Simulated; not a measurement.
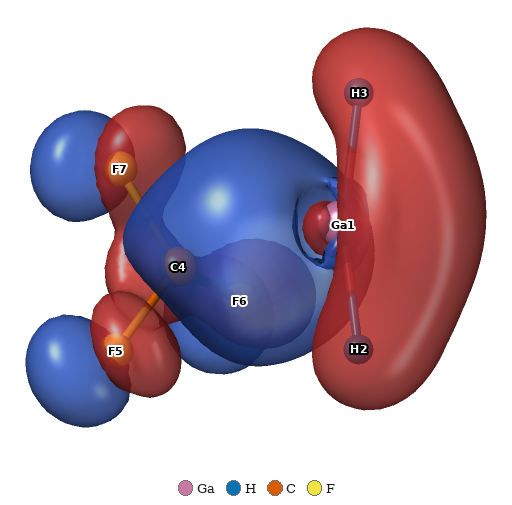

GaH2···CF3 (GaH2(CF3)) (charge +1, doublet). The LUMO (β) at ±0.08 Å⁻³ᐟ² (red and blue are the two phases), seen at an oblique angle.

Geometry: r2SCAN-D4/def2-SVP.

The calculation used UKS PBE0-D4/def2-TZVP.

```xyz
7

Ga    0.7470    1.2587   -0.0236
H     2.1607    0.6708    0.0244
H    -0.4406    2.2224   -0.1106
C    -0.4976   -0.8315    0.0517
F     0.2075   -1.6776    0.7331
F    -0.5146   -1.0646   -1.2328
F    -1.6623   -0.5782    0.5577
```

Where does this orbital lie, and at what energy?

By Hirshfeld shares it lies mainly on C4 (about 35 %), Ga1 (about 30 %), F6 (about 10 %), F5 (about 10 %) and F7 (about 10 %). Its energy is −10.12 eV.

The PBE0-D4/def2-TZVP single point behind this (7 atoms in its input) took 4.3 s (wall time) on 4 threads of Arm Neoverse V1. The host was shared, and the program was a development build.
